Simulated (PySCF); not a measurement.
# One shape, several levels: C3H7I (2-iodopropane)

We compute a comparison of 6 runs (HF/STO-3G, HF/def2-SVP, PBE0/def2-SVP, PBE0/def2-SVPD, wB97X/def2-SVPD, MP2/def2-SVPD) of C3H7I (2-iodopropane). Input form: a Python script.

The results are computed with PySCF 2.14.0.

## 1. The structure to begin with

The species is C3H7I (11 atoms), meant as a singlet with charge 0. As SMILES, `CC(C)I`. The shape is that of a PBE0-D4/def2-TZVP optimisation.

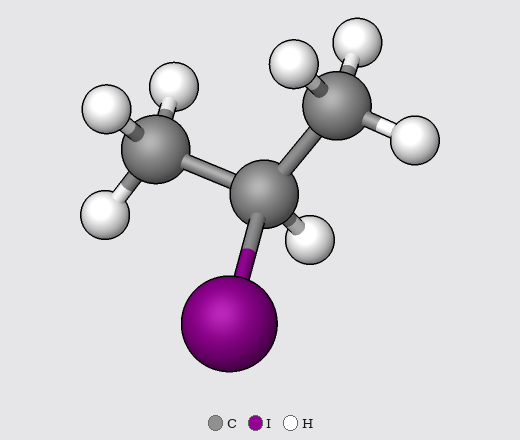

The structure, seen from a chosen angle (carbon grey, iodine purple, hydrogen white).

## 2. Energy and gradient at HF/STO-3G (run 1)

input.xyz

```xyz
11
C3H7I
C      0.022950     0.884770    -0.949160
C     -0.215340    -0.431700    -0.249690
C      0.405800    -0.505470     1.124320
I     -2.350950    -0.794280    -0.098460
H     -0.431200     0.907630    -1.939900
H     -0.378250     1.717390    -0.367580
H      1.101980     1.039630    -1.062320
H      0.115590    -1.264870    -0.869420
H      0.017250     0.281280     1.774320
H      0.222940    -1.467720     1.602820
H      1.489260    -0.366670     1.035090
```

input.py

```python
# CC(C)I
from pyscf import gto, scf

mol = gto.M(
    atom='input.xyz',
    basis='sto-3g',
    spin=0,
    charge=0,
    max_memory=1860,
    verbose=4,
)

mf = scf.RHF(mol)
mf.conv_tol = 1e-10
mf.kernel()
if not mf.converged:
    mf = mf.newton().run(mf.mo_coeff, mf.mo_occ)

e_final = mf.e_tot
print('E = %.10f Eh' % e_final)
grad = mf.nuc_grad_method().kernel()
dip = mf.dip_moment()
pop, q = mf.mulliken_pop()
```

On the command line:

```bash
$ OMP_NUM_THREADS=1 python input.py
```

The program printed:

```text
PySCF version 2.14.0

[... 63 lines left out ...]
converged SCF energy = -6966.99577455227
[... 12 lines left out ...]
Dipole moment(X, Y, Z, Debye):  2.17935,  0.43856, -0.10837
[... 61 lines left out ...]
charge of   10H =      0.06385
```

It took 12 s on 1 thread of Intel Xeon at 2.50GHz (Skylake/Cascade Lake), shared host; peak memory 0.13 GiB.

## 3. Energy and forces at HF/def2-SVP (core potential) (run 2)

input.py

```python
# CC(C)I
from pyscf import gto, scf

mol = gto.M(
    atom=[
    ('C', (0.022950, 0.884770, -0.949160)),
    ('C', (-0.215340, -0.431700, -0.249690)),
    ('C', (0.405800, -0.505470, 1.124320)),
    ('I', (-2.350950, -0.794280, -0.098460)),
    ('H', (-0.431200, 0.907630, -1.939900)),
    ('H', (-0.378250, 1.717390, -0.367580)),
    ('H', (1.101980, 1.039630, -1.062320)),
    ('H', (0.115590, -1.264870, -0.869420)),
    ('H', (0.017250, 0.281280, 1.774320)),
    ('H', (0.222940, -1.467720, 1.602820)),
    ('H', (1.489260, -0.366670, 1.035090)),
],
    max_memory=1860,
    ecp={'I': 'def2-svp'},
    basis='def2-svp',
    verbose=4,
    spin=0,
)

mf = scf.RHF(mol)
mf.conv_tol = 1e-10
mf.kernel()
if not mf.converged:
    mf = mf.newton().run(mf.mo_coeff, mf.mo_occ)

etot = mf.e_tot
print('Final energy', etot)
grad = mf.nuc_grad_method().kernel()
mf.analyze()
```

On the command line:

```bash
$ OMP_NUM_THREADS=1 python input.py
```

The program printed:

```text
PySCF version 2.14.0

[... 98 lines left out ...]
MO #8   energy= -2.26617784243384  occ= 2
[... 18 lines left out ...]
MO #27  energy= 0.171340808901537  occ= 0
[... 18 lines left out ...]
MO #46  energy= 0.715883710448935  occ= 0
[... 18 lines left out ...]
MO #65  energy= 1.42111663231699   occ= 0
[... 18 lines left out ...]
MO #84  energy= 2.44223976647237   occ= 0
[... 18 lines left out ...]
MO #103 energy= 56.5385515777286   occ= 0
[... 117 lines left out ...]
Dipole moment(X, Y, Z, Debye):  2.34026,  0.50930, -0.09064
```

Wall time 45 s (1 thread of Intel Xeon at 2.50GHz (Skylake/Cascade Lake), shared host); peak memory 0.23 GiB.

Runs 3 to 5 aren't shown in full; the table further down has their settings and results.

## 4. Energy and gradient at MP2/def2-SVPD (core potential) (run 6)

job.py

```python
import pyscf.grad
from pyscf import gto, mp

mol = gto.Mole()
mol.atom = '''
C      0.043369     1.671973    -1.793652
C     -0.406934    -0.815795    -0.471846
C      0.766851    -0.955200     2.124657
I     -4.442652    -1.500972    -0.186062
H     -0.814850     1.715172    -3.665880
H     -0.714789     3.245397    -0.694626
H      2.082440     1.964616    -2.007494
H      0.218433    -2.390258    -1.642966
H      0.032598     0.531542     3.352979
H      0.421296    -2.773589     3.028891
H      2.814294    -0.692906     1.956037
'''
mol.ecp = {'I': 'def2-svp'}
mol.unit = 'bohr'
mol.verbose = 4
mol.charge = 0
mol.basis = 'def2-svpd'
mol.max_memory = 1860
mol.build()

mf = mol.RHF()
mf.conv_tol = 1e-10
mf.kernel()
if not mf.converged:
    mf = mf.newton().run(mf.mo_coeff, mf.mo_occ)

pt = mp.MP2(mf, frozen=7).run()
e_final = pt.e_tot
print('Final energy', e_final)
grad = pt.Gradients().kernel()
dip = mf.dip_moment()
pop, q = mf.mulliken_pop()
```

On the command line:

```bash
$ OMP_NUM_THREADS=1 python job.py
```

The program printed:

```text
PySCF version 2.14.0

[... 69 lines left out ...]
converged SCF energy = -414.255727050328
[... 8 lines left out ...]
Final energy -414.84566740022956
[... 8 lines left out ...]
Dipole moment(X, Y, Z, Debye):  2.48515,  0.52896, -0.10420
[... 163 lines left out ...]
charge of   10H =      0.09588
```

It took 3.7 min on 1 thread of Intel Xeon at 2.50GHz (Skylake/Cascade Lake), shared host; peak memory 2 GiB.

## 5. The series

| run | level | core potential | integration grid | energy (Eh) | dipole moment (D) of the reference | HOMO energy (eV) | LUMO energy (eV) | wall time |
| --- | --- | --- | --- | --- | --- | --- | --- | --- |
| 1 | HF/STO-3G | – | – | -6966.995775 | 2.23 | -7.19 | 7.92 | 12 s |
| 2 | HF/def2-SVP (core potential) | def2-svp | – | -414.249262 | 2.40 | -9.60 | 3.09 | 45 s |
| 3 | PBE0/def2-SVP (core potential) | def2-svp | 5 | -416.017701 | 2.14 | -7.06 | -0.56 | 2.6 min |
| 4 | PBE0/def2-SVPD (core potential) | def2-svp | 5 | -416.025858 | 2.26 | -7.15 | -0.82 | 4.1 min |
| 5 | wB97X/def2-SVPD (core potential) | def2-svp | 5 | -416.175664 | 2.23 | -9.40 | 1.13 | 7.9 min |
| 6 | MP2/def2-SVPD (core potential) | def2-svp | – | -414.845667 | 2.54 | -9.66 | 1.77 | 3.7 min |

## 6. What came out

| quantity | value |
| --- | --- |
| run 6: total energy | -414.84567 Eh |
| run 6: dipole moment (Hartree–Fock density) | 2.54 D |
| run 6: HOMO energy (Hartree–Fock orbitals) | -9.66 eV |
| run 6: LUMO energy (Hartree–Fock orbitals) | 1.77 eV |
| run 6: HOMO–LUMO gap (Hartree–Fock orbitals) | 11.42 eV |
| run 6: correlation energy (7 core orbitals frozen) | -589.9 mEh |
| run 6: largest force on an atom | 0.325 eV/Å |

**Reading.** Over runs 1, 2, 3, 4, 5 the dipole moment (its size) runs from 2.14 D (PBE0/def2-SVP) to 2.40 D (HF/def2-SVP). Over runs 1, 2, 3, 4, 5 the HOMO–LUMO gap runs from 6.33 eV (PBE0/def2-SVPD) to 15.12 eV (HF/STO-3G). The two ends differ in method and basis and core potential. Totals of different functionals can't be ranked against each other. Some runs of one species differ in core potentials or relativity; totals across that change don't compare. In run 1 the basis is minimal, so the values are rough. In run 1 relativity is left out where basis or elements ask for it. All runs together took 19 min, the longest 7.9 min.
